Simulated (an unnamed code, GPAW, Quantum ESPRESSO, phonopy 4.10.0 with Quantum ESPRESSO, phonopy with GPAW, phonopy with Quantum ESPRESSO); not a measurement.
# SrAl3 (Pm-3m): frozen phonons in the unit cell

Is this structure of SrAl3 (Pm-3m) stable at the zone centre, and do the programs agree?

Program: Quantum ESPRESSO 7.5. Level of theory: DFT LDA, scalar-relativistic, plane waves, JTH PAW pseudopotentials (first level). Results are calculated unless marked as measured.

The structure was built from a prototype and need not be the compound's stable phase.

## Step 1: The structure

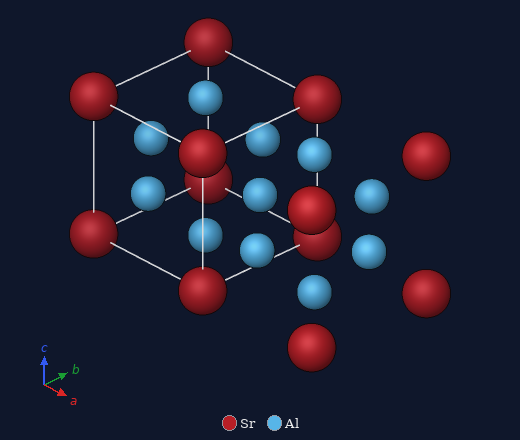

The starting structure, seen from a free direction (strontium red, aluminium blue). 2×1×1 cells are drawn. Some periodic images of atoms are drawn too.

## Step 2: A first look

A cheap run with smearing and empty bands tells whether the crystal has a gap, which sets the smearing width and the k meshes later on.

This step: DFT LDA, scalar-relativistic, plane waves, PAW; PAW set soft_1 (unnamed code).

File input.yaml:

```yaml
crystal:
  lattice:
    - [4.64653459, 0.0, 0.0]
    - [0.0, 4.64653459, 0.0]
    - [0.0, 0.0, 4.64653459]
  atoms:
    - { symbol: Sr, position: [0.0, 0.0, 0.0] }
    - { symbol: Al, position: [0.0, 0.5, 0.5] }
    - { symbol: Al, position: [0.5, 0.0, 0.5] }
    - { symbol: Al, position: [0.5, 0.5, 0.0] }
kpoints:
  mp_grid: { grid: [4, 4, 4] }
hamiltonian:
  xc: lda
  pseudopotentials: { kind: paw, paw: { folder: soft_1 }, xc_functional: pbe }
scf:
  occupations: { method: gaussian, width: 0.1 }
output:
  forces: true
  stress: true
  eigenvalues: true
```

On the command line:

```console
$ dft run input.yaml --threads 2 --pin off --max-ram 5120MiB --backend cpu --events-out ev --progress --plain --runs-dir out
```

Numbers of over 12 decimals in the logs are rounded to 6 here.

Log:

```text
Engine: dft, x86_64-unknown-linux-gnu
Pseudopotentials: kind: paw
Pseudopotential: Sr, paw, valence charge 10, recommended cutoff 420 eV (normal), soft_1/Sr.paw
Pseudopotential: Al, paw, valence charge 3, recommended cutoff 420 eV (normal), soft_1/Al.paw
Functional definition: SPW92
  exchange = slater_x
  correlation = pw_c
Crystal: 4 atoms, lattice volume = 100.320 Å³
Basis set: ecut = 420 eV, 1935 PW (Γ)
Bands: 14, of which v1, the nominal top of the filled ones, is band 10 counted from 1 (9 counted from 0)
Symmetry: 48 space group operations
Space group: Pm-3m (ITA 221), of the structure as read, at distance tolerance 4.6e-5 Å
k-points: 10 of 64
Non-local potential: Sr, projectors of the file, l = 0: 3, l = 1: 2, l = 2: 2
Non-local potential: Al, projectors of the file, l = 0: 2, l = 1: 2, l = 2: 1
PAW form: soft (Blöchl's): semilocal exchange-correlation on the pseudo side does not see the compensation charge
[...]
E_smearing   = -0.013017  (= −TS)
  E_closure    = -0.000000  (closes the sum)
  Σ components = -4982.765399   (vs F -4982.765399, Δ=0.00e0)
--- Forces (eV/Å), atoms counted from 1 ---
  atom   1  Sr    -0.00000000     0.00000000     0.00000000
  atom   2  Al     0.00000000     0.00000000     0.00000000
  atom   3  Al     0.00000000    -0.00000000    -0.00000000
  atom   4  Al    -0.00000000    -0.00000000     0.00000000
  max |Σ_I F_I| component: 2.88e-31 eV/Å
--- Stress (GPa, compression-positive) ---
       -6.754417       0.000000       0.000000
        0.000000      -6.754417       0.000000
        0.000000       0.000000      -6.754417
  P = ⅓ Tr σ = -6.7544 GPa (-67.544 kbar)
--- Band table (eV; the first three rows and the last of 10) ---
  k-point 0: bands = [... 6 lower, 3.5403, 4.9910, 4.9910, 4.9910, 8.1946, 8.9570, 8.9570, 8.9570]
  k-point 1: bands = [... 6 lower, 3.9458, 5.0321, 5.0321, 6.1644, 7.2497, 7.7246, 7.7246, 9.2039]
  k-point 2: bands = [... 6 lower, 4.8960, 5.0596, 5.0596, 5.5288, 7.2832, 7.2832, 7.8348, 8.5979]
  k-point 9: bands = [... 6 lower, 1.6665, 2.9421, 4.4602, 4.4602, 4.4602, 8.0753, 11.0384, 11.0384]
[key lines of the parts left out:]
SCF converged after 6 iterations
Free energy (F): -4982.765399 eV
Fermi energy:    5.623367 eV
```

Run time: 1.5 s. Hardware: 2 threads of Intel Xeon Platinum 8488C (Sapphire Rapids), shared host; peak memory 0.35 GiB.

Worked out from the results:

| Item | Value |
| --- | --- |
| pressure | -6.754 GPa |
| volume per atom | 25.08 Å³ |
| gap on the k-mesh | 0 eV |

No gap opens on this mesh, so smearing is kept; the start stands at -6.8 GPa.

## Step 3: Relaxing the cell, Quantum ESPRESSO LDA

A level has its own equilibrium cell, which is sought here; levels that aren't relaxed below take the first one's cell. Plane waves with JTH PAW potentials: the basis doesn't move with the atoms and converges with the cutoff.

This step: DFT LDA, scalar-relativistic, plane waves, JTH PAW pseudopotentials (Quantum ESPRESSO 7.5).

File relax.py:

```python
import os
import numpy as np
from ase.io import read, write
from ase.calculators.espresso import Espresso, EspressoProfile
from ase.constraints import FixSymmetry
from ase.optimize import BFGS
from ase.filters import FrechetCellFilter

def calculator(label):
    return Espresso(profile=EspressoProfile(command='mpirun -n 2 pw.x -nk 2', pseudo_dir=os.path.abspath('pseudo')), directory=label,
                    pseudopotentials={'Sr': 'Sr.upf', 'Al': 'Al.upf'}, kpts=(10, 10, 10),
                    input_data=dict(ecutwfc=54.0, ecutrho=270.0, occupations='smearing', smearing='fd', degauss=0.00735, conv_thr=1e-10,
                                    mixing_beta=0.7, electron_maxstep=200, tprnfor=True, tstress=True))

atoms = read('POSCAR')
atoms.set_constraint(FixSymmetry(atoms, symprec=1e-3))
atoms.calc = calculator('relax')
opt = BFGS(FrechetCellFilter(atoms), trajectory='relax.traj')
if not opt.run(fmax=0.002, steps=80):
    raise RuntimeError('relaxation not converged')
print('cell', atoms.cell.cellpar().round(4), 'volume per atom', round(atoms.get_volume() / len(atoms), 4))
```

File POSCAR:

```
Sr Al
 1.0000000000000000
     4.6465345899999999    0.0000000000000000    0.0000000000000000
     0.0000000000000000    4.6465345899999999    0.0000000000000000
     0.0000000000000000    0.0000000000000000    4.6465345899999999
 Sr  Al 
   1   3
Direct
  0.0000000000000000  0.0000000000000000  0.0000000000000000
  0.0000000000000000  0.5000000000000000  0.5000000000000000
  0.5000000000000000  0.0000000000000000  0.5000000000000000
  0.5000000000000000  0.5000000000000000  0.0000000000000000
```

On the command line:

```console
$ python relax.py
```

Log:

```text
[clock times left out]
Step          Energy          fmax
BFGS:    0    -4974.471061        0.992872
BFGS:    1    -4974.512329        0.947575
BFGS:    2    -4974.853100        0.125603
BFGS:    3    -4974.857259        0.035514
BFGS:    4    -4974.857616        0.000828
cell [ 4.3781  4.3781  4.3781 90.     90.     90.    ] volume per atom 20.9799
```

Step by step:

```csv
step,energy less that of the first step (eV),volume (Å³)
1,0.0000,100.32
2,-0.0413,99.26
3,-0.3820,85.43
4,-0.3862,83.50
5,-0.3866,83.92
```

```csv
"conventional cell, symmetrised",before,after,change
a (Å),4.647,4.378,-5.8 %
b (Å),4.647,4.378,-5.8 %
c (Å),4.647,4.378,-5.8 %
volume (Å³/atom),25.08,20.98,-16.3 %
```

The relaxed structure:

```xyz
4
Lattice="4.3781 0.0000 0.0000 0.0000 4.3781 0.0000 0.0000 0.0000 4.3781" Properties=species:S:1:pos:R:3 pbc="T T T"
Sr    0.0000    0.0000    0.0000
Al    0.0000    2.1891    2.1891
Al    2.1891    0.0000    2.1891
Al    2.1891    2.1891    0.0000
```

Numbers from this step:

```yaml
volume_per_atom: 20.98 Å³
```

The cutoff is raised for this step, since the stress converges more slowly than the forces and a low one would shrink the cell.

## Step 4: Forces on displaced atoms, Quantum ESPRESSO LDA (own cell)

At the zone centre all cells move alike, so single atoms of the unit cell are moved, by 0.02 Å along the few directions that symmetry leaves unlike.

File forces.py:

```python
import os
import numpy as np
from ase.io import read, write
from ase.calculators.espresso import Espresso, EspressoProfile
from glob import glob

def calculator(label):
    return Espresso(profile=EspressoProfile(command='mpirun -n 2 pw.x -nk 2', pseudo_dir=os.path.abspath('pseudo')), directory=label,
                    pseudopotentials={'Sr': 'Sr.upf', 'Al': 'Al.upf'}, kpts=(10, 10, 10),
                    input_data=dict(ecutwfc=40.0, ecutrho=200.0, occupations='smearing', smearing='fd', degauss=0.00735, conv_thr=1e-10,
                                    mixing_beta=0.7, electron_maxstep=200, tprnfor=True, tstress=False))

forces = []
for name in sorted(glob('POSCAR-*')):
    atoms = read(name, format='vasp')
    atoms.calc = calculator(name.replace('POSCAR', 'disp'))
    forces.append(atoms.get_forces())
    print(name, 'energy', round(atoms.get_potential_energy(), 6), 'eV  largest force', round(float(abs(forces[-1]).max()), 5), 'eV/A', flush=True)
np.save('forces.npy', np.array(forces))
```

File POSCAR:

```
Sr Al
 1.0000000000000000
     4.3781203999999985    0.0000000000000000    0.0000000000000000
     0.0000000000000000    4.3781203999999985    0.0000000000000000
     0.0000000000000000    0.0000000000000000    4.3781203999999985
 Sr  Al 
   1   3
Direct
  0.0000000000000000  0.0000000000000000  0.0000000000000000
  0.0000000000000000  0.5000000000000000  0.5000000000000000
  0.5000000000000000  0.0000000000000000  0.5000000000000000
  0.5000000000000000  0.5000000000000000  0.0000000000000000
```

File displace.py:

```python
import phonopy
from phonopy.interface.calculator import read_crystal_structure, write_supercells_with_displacements

cell, info = read_crystal_structure('POSCAR', interface_mode='vasp')
ph = phonopy.Phonopy(cell, supercell_matrix=[1, 1, 1], primitive_matrix='P')
ph.generate_displacements(distance=0.02)
write_supercells_with_displacements('vasp', ph.supercell, ph.supercells_with_displacements)
ph.save('phonopy_disp.yaml')
print(len(ph.supercells_with_displacements), 'displaced supercells of', len(ph.supercell), 'atoms')
```

On the command line:

```console
$ python displace.py
$ python forces.py
```

Log:

```text
POSCAR-001 energy -4974.852163 eV  largest force 0.16115 eV/A
POSCAR-002 energy -4974.853344 eV  largest force 0.05304 eV/A
```

Hardware: 2 MPI ranks.

The largest force components lie between 0.053 and 0.16 eV/Å. The forces are taken at 40 Ry, well under the cutoff of the relaxation, so they carry a larger basis error.

## Step 5: From forces to phonons, Quantum ESPRESSO LDA (own cell)

Forces over shifts give the constants, symmetry fills in the rest, and the drift of the forces is removed so that the acoustic modes vanish at Γ.

File phonons.py:

```python
import numpy as np
import phonopy

ph = phonopy.load('phonopy_disp.yaml', produce_fc=False, is_nac=False)
f = np.load('forces.npy')
ph.forces = f - f.mean(axis=1, keepdims=True)
ph.produce_force_constants()
ph.symmetrize_force_constants()
ph.run_qpoints([[0, 0, 0]])
print('THz', np.round(ph.qpoints.frequencies[0], 3))
ph.set_irreps([0, 0, 0], degeneracy_tolerance=0.05)
ph.show_irreps()
```

On the command line:

```console
$ python phonons.py
```

Log:

```text
THz [-0.    -0.     0.     2.593  2.593  2.593  5.696  5.696  5.696  7.463
  7.463  7.463]

-------------------------------
  Irreducible representations
-------------------------------
q-point: [0. 0. 0.]
Point group: m-3m
Point group at q-point: m-3m

Original rotation matrices:

     1         2         3         4         5         6
 --------  --------  --------  --------  --------  --------
  1  0  0  -1  0  0   0 -1  0   0  1  0  -1  0  0   1  0  0
  0  1  0   0 -1  0   1  0  0  -1  0  0   0 -1  0   0  1  0
  0  0  1   0  0 -1   0  0  1   0  0 -1   0  0  1   0  0 -1

     7         8         9        10        11        12
 --------  --------  --------  --------  --------  --------
  0  1  0   0 -1  0   1  0  0  -1  0  0   0 -1  0   0  1  0
 -1  0  0   1  0  0   0 -1  0   0  1  0  -1  0  0   1  0  0
  0  0  1   0  0 -1   0  0 -1   0  0  1   0  0 -1   0  0  1

    13        14        15        16        17        18
 --------  --------  --------  --------  --------  --------
 -1  0  0   1  0  0   0  1  0   0 -1  0   0  0  1   0  0 -1
  0  1  0   0 -1  0   1  0  0  -1  0  0   1  0  0  -1  0  0
  0  0 -1   0  0  1   0  0 -1   0  0  1   0  1  0   0 -1  0

    19        20        21        22        23        24
 --------  --------  --------  --------  --------  --------
  0  0  1   0  0 -1   0  0  1   0  0 -1   0  0  1   0  0 -1
  0 -1  0   0  1  0  -1  0  0   1  0  0   0  1  0   0 -1  0
  1  0  0  -1  0  0   0 -1  0   0  1  0  -1  0  0   1  0  0

    25        26        27        28        29        30
 --------  --------  --------  --------  --------  --------
  0  0 -1   0  0  1   0  0 -1   0  0  1   0  0 -1   0  0  1
  1  0  0  -1  0  0   0 -1  0   0  1  0  -1  0  0   1  0  0
  0 -1  0   0  1  0  -1  0  0   1  0  0   0  1  0   0 -1  0

    31        32        33        34        35        36
 --------  --------  --------  --------  --------  --------
  0  0 -1   0  0  1   0  1  0   0 -1  0   1  0  0  -1  0  0
[...]
37        38        39        40        41        42
 --------  --------  --------  --------  --------  --------
[...]
43        44        45        46        47        48
 --------  --------  --------  --------  --------  --------
[...]
Transformation matrix:

 1.000  0.000  0.000
 0.000  1.000  0.000
 0.000  0.000  1.000

Rotation matrices after transformation matrix:

     E         i        C4        S4       C4^2       sgh
 --------  --------  --------  --------  --------  --------
[...]
C4        S4       C4^2       sgh       C2        sgd
 --------  --------  --------  --------  --------  --------
[...]
C4^2       sgh       C2        sgd       C3        S6
 --------  --------  --------  --------  --------  --------
[...]
C2        sgd       C3        S6        C4        S4
 --------  --------  --------  --------  --------  --------
[...]
C3        S6        C2        sgd       C3        S6
 --------  --------  --------  --------  --------  --------
[...]
C4        S4        C3        S6        C4        S4
 --------  --------  --------  --------  --------  --------
[...]
0  1  0   0 -1  0   0  0  1   0  0 -1   0  0  1   0  0 -1
  1  0  0  -1  0  0   1  0  0  -1  0  0   0 -1  0   0  1  0

    C3        S6        C2        sgd       C3        S6
 --------  --------  --------  --------  --------  --------
  0 -1  0   0  1  0  -1  0  0   1  0  0   0 -1  0   0  1  0
  0  0  1   0  0 -1   0  0  1   0  0 -1   0  0 -1   0  0  1
 -1  0  0   1  0  0   0  1  0   0 -1  0   1  0  0  -1  0  0

    C2        sgd       C3        S6        C4        S4
 --------  --------  --------  --------  --------  --------
 -1  0  0   1  0  0   0  1  0   0 -1  0   1  0  0  -1  0  0
  0  0 -1   0  0  1   0  0 -1   0  0  1   0  0 -1   0  0  1
  0 -1  0   0  1  0  -1  0  0   1  0  0   0  1  0   0 -1  0

Character table:

  1 (  -0.000): T1u
    ( 3,   0.0) ( 3, 180.0) ( 1,   0.0) ( 1, 180.0) ( 1, 180.0) ( 1,   0.0)
    ( 1,   0.0) ( 1, 180.0) ( 1, 180.0) ( 1,   0.0) ( 1, 180.0) ( 1,   0.0)
    ( 1, 180.0) ( 1,   0.0) ( 1, 180.0) ( 1,   0.0) ( 0,   0.0) ( 0,   0.0)
    ( 1, 180.0) ( 1,   0.0) ( 0,   0.0) ( 0,   0.0) ( 1,   0.0) ( 1, 180.0)
    ( 0,   0.0) ( 0,   0.0) ( 1, 180.0) ( 1,   0.0) ( 0,   0.0) ( 0,   0.0)
    ( 1,   0.0) ( 1, 180.0) ( 0,   0.0) ( 0,   0.0) ( 1,   0.0) ( 1, 180.0)
    ( 0,   0.0) ( 0,   0.0) ( 1, 180.0) ( 1,   0.0) ( 0,   0.0) ( 0,   0.0)
    ( 1, 180.0) ( 1,   0.0) ( 0,   0.0) ( 0,   0.0) ( 1,   0.0) ( 1, 180.0)

  4 (   2.593): T1u
    ( 3,   0.0) ( 3, 180.0) ( 1,   0.0) ( 1, 180.0) ( 1, 180.0) ( 1,   0.0)
    ( 1,   0.0) ( 1, 180.0) ( 1, 180.0) ( 1,   0.0) ( 1, 180.0) ( 1,   0.0)
    ( 1, 180.0) ( 1,   0.0) ( 1, 180.0) ( 1,   0.0) ( 0,   0.0) ( 0,   0.0)
    ( 1, 180.0) ( 1,   0.0) ( 0,   0.0) ( 0,   0.0) ( 1,   0.0) ( 1, 180.0)
    ( 0,   0.0) ( 0,   0.0) ( 1, 180.0) ( 1,   0.0) ( 0,   0.0) ( 0,   0.0)
    ( 1,   0.0) ( 1, 180.0) ( 0,   0.0) ( 0,   0.0) ( 1,   0.0) ( 1, 180.0)
    ( 0,   0.0) ( 0,   0.0) ( 1, 180.0) ( 1,   0.0) ( 0,   0.0) ( 0,   0.0)
    ( 1, 180.0) ( 1,   0.0) ( 0,   0.0) ( 0,   0.0) ( 1,   0.0) ( 1, 180.0)

  7 (   5.696): T2u
[...]
10 (   7.463): T1u
    ( 3,   0.0) ( 3, 180.0) ( 1,   0.0) ( 1, 180.0) ( 1, 180.0) ( 1,   0.0)
    ( 1,   0.0) ( 1, 180.0) ( 1, 180.0) ( 1,   0.0) ( 1, 180.0) ( 1,   0.0)
    ( 1, 180.0) ( 1,   0.0) ( 1, 180.0) ( 1,   0.0) ( 0,   0.0) ( 0,   0.0)
    ( 1, 180.0) ( 1,   0.0) ( 0,   0.0) ( 0,   0.0) ( 1,   0.0) ( 1, 180.0)
    ( 0,   0.0) ( 0,   0.0) ( 1, 180.0) ( 1,   0.0) ( 0,   0.0) ( 0,   0.0)
    ( 1,   0.0) ( 1, 180.0) ( 0,   0.0) ( 0,   0.0) ( 1,   0.0) ( 1, 180.0)
    ( 0,   0.0) ( 0,   0.0) ( 1, 180.0) ( 1,   0.0) ( 0,   0.0) ( 0,   0.0)
    ( 1, 180.0) ( 1,   0.0) ( 0,   0.0) ( 0,   0.0) ( 1,   0.0) ( 1, 180.0)
```

Numbers from this step:

| Quantity | Value |
| --- | --- |
| highest optical zone-centre mode (no LO-TO term) | 248.9 cm⁻¹ |
| lowest optical zone-centre mode | 86.48 cm⁻¹ |

No LO-TO term; unit eigenvectors of the mass-weighted matrix. The modes at Γ (shares of kinetic energy by element, %):

```csv
mode,frequency (cm⁻¹),symmetry,Sr %,Al %
1,0.0,T1u,52,48
2,0.0,T1u,52,48
3,0.0,T1u,52,48
4,86.5,T1u,9,91
5,86.5,T1u,9,91
6,86.5,T1u,9,91
7,190.0,T2u,0,100
8,190.0,T2u,0,100
9,190.0,T2u,0,100
10,248.9,T1u,39,61
11,248.9,T1u,39,61
12,248.9,T1u,39,61
```

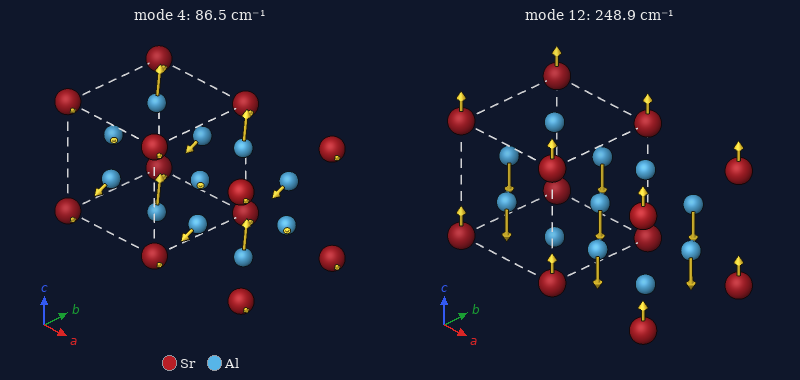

Displacement patterns of modes 4 and 12 at Γ; arrows are exaggerated. 2×1×1 cells are drawn. Some periodic images of atoms are drawn too.

The lowest optical mode at Γ lies at 86 cm⁻¹.

## Step 6: Relaxing the cell, GPAW LDA

A level has its own equilibrium cell, which is sought here; levels that aren't relaxed below take the first one's cell. Plane waves don't move with the atoms and converge with the cutoff; the PAW setups add fixed atomic parts.

This step: DFT LDA, scalar-relativistic, plane waves, GPAW PAW setups (GPAW 26.7.0).

File relax.py:

```python
import os
import numpy as np
from ase.io import read, write
from gpaw import GPAW, PW, FermiDirac
from ase.constraints import FixSymmetry
from ase.optimize import BFGS
from ase.filters import FrechetCellFilter

def calculator(label):
    return GPAW(mode=PW(650), xc='LDA', kpts={'size': (10, 10, 10), 'gamma': True}, occupations=FermiDirac(0.1),
                convergence={'forces': 1e-4, 'density': 1e-7}, maxiter=200, txt=label + '.txt')

atoms = read('POSCAR')
atoms.set_constraint(FixSymmetry(atoms, symprec=1e-3))
atoms.calc = calculator('relax')
opt = BFGS(FrechetCellFilter(atoms), trajectory='relax.traj')
if not opt.run(fmax=0.002, steps=80):
    raise RuntimeError('relaxation not converged')
print('cell', atoms.cell.cellpar().round(4), 'volume per atom', round(atoms.get_volume() / len(atoms), 4))
```

POSCAR is that of step 4.

On the command line:

```console
$ mpirun -n 2 gpaw python relax.py
```

Log:

```text
[clock times left out]
Step          Energy          fmax
BFGS:    0      -14.669317        0.066009
BFGS:    1      -14.669500        0.060841
BFGS:    2      -14.670574        0.000707
cell [ 4.3913  4.3913  4.3913 90.     90.     90.    ] volume per atom 21.1703
cell [ 4.3913  4.3913  4.3913 90.     90.     90.    ] volume per atom 21.1703
```

Hardware: 2 MPI ranks.

Relaxation path:

```csv
step,energy less that of the first step (eV),volume (Å³)
1,0.0000,83.92
2,-0.0002,83.98
3,-0.0013,84.68
```

```csv
"conventional cell, symmetrised",before,after,change
a (Å),4.378,4.391,+0.3 %
b (Å),4.378,4.391,+0.3 %
c (Å),4.378,4.391,+0.3 %
volume (Å³/atom),20.98,21.17,+0.9 %
```

Final coordinates:

```
CELL_PARAMETERS angstrom
4.39132 0.00000 0.00000
0.00000 4.39132 0.00000
0.00000 0.00000 4.39132
ATOMIC_POSITIONS crystal
Sr 0.00000 0.00000 0.00000
Al 0.00000 0.50000 0.50000
Al 0.50000 0.00000 0.50000
Al 0.50000 0.50000 0.00000
```

Numbers from this step:

```yaml
volume_per_atom: 21.17 Å³
```

Its volume is 0.9 % above that of the first level. The cutoff is raised for this step, since the stress converges more slowly than the forces and a low one would shrink the cell.

## Step 7: Forces on displaced atoms, GPAW LDA (own cell)

File forces.py:

```python
import os
import numpy as np
from ase.io import read, write
from gpaw import GPAW, PW, FermiDirac
from glob import glob
from ase.parallel import parprint, world

def calculator(label):
    return GPAW(mode=PW(500), xc='LDA', kpts={'size': (10, 10, 10), 'gamma': True}, occupations=FermiDirac(0.1),
                convergence={'forces': 1e-4, 'density': 1e-7}, maxiter=200, txt=label + '.txt')

forces = []
for name in sorted(glob('POSCAR-*')):
    atoms = read(name, format='vasp')
    atoms.calc = calculator(name.replace('POSCAR', 'disp'))
    forces.append(atoms.get_forces())
    parprint(name, 'energy', round(atoms.get_potential_energy(), 6), 'eV  largest force', round(float(abs(forces[-1]).max()), 5), 'eV/A', flush=True)
if world.rank == 0:
    np.save('forces.npy', np.array(forces))
```

File POSCAR:

```
Sr Al
 1.0000000000000000
     4.3913226999999981    0.0000000000000000    0.0000000000000000
     0.0000000000000000    4.3913226999999981    0.0000000000000000
     0.0000000000000000    0.0000000000000000    4.3913226999999981
 Sr  Al 
   1   3
Direct
  0.0000000000000000  0.0000000000000000  0.0000000000000000
  0.0000000000000000  0.5000000000000000  0.5000000000000000
  0.5000000000000000  0.0000000000000000  0.5000000000000000
  0.5000000000000000  0.5000000000000000  0.0000000000000000
```

displace.py is that of step 4.

On the command line:

```console
$ python displace.py
$ mpirun -n 2 gpaw python forces.py
```

Log:

```text
POSCAR-001 energy -14.635896 eV  largest force 0.15946 eV/A
POSCAR-002 energy -14.637079 eV  largest force 0.05273 eV/A
```

Worked out from the results:

```
net force left over, by displaced cell : 0, 0 eV/Å
```

The largest force components lie between 0.053 and 0.16 eV/Å.

[end of part 1 of 2]

[Host names and launcher messages were left out of these logs when they were recorded.]

[Logs are printed without paths, hosts, clocks, repeated set-up lines and the standing remarks that a program may print on its own settings, such as how far it seeks lower states.]

[Hosts, paths, dates, database ids (printed as entryN), source tags and the programs' standing remarks are cut or masked in the printed files.]
